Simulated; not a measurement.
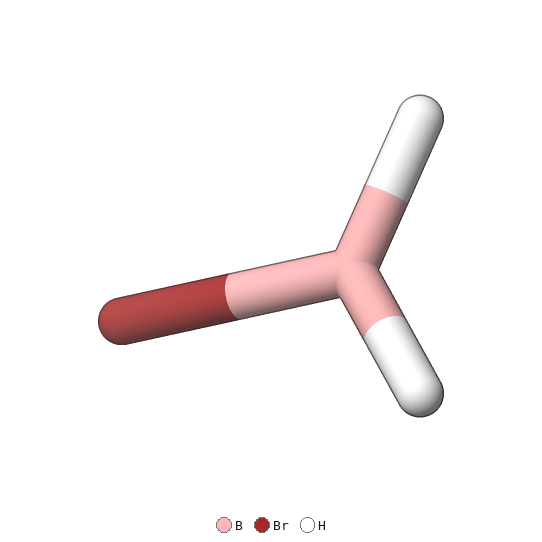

The computed structure is the end point of a PBE0-D4/def2-TZVP optimisation.

Describe the molecule.

It has 4 atoms: 1 boron, 1 bromine and 2 hydrogen (BBrH2). The point group is C2v. All atoms lie on one plane. Coordination: 1 B trigonal planar.

The PBE0-D4/def2-TZVP relaxation behind this (4 atoms in its input) needed 8.5 s (wall time) on 4 threads (processor not recorded). The program was a development build.
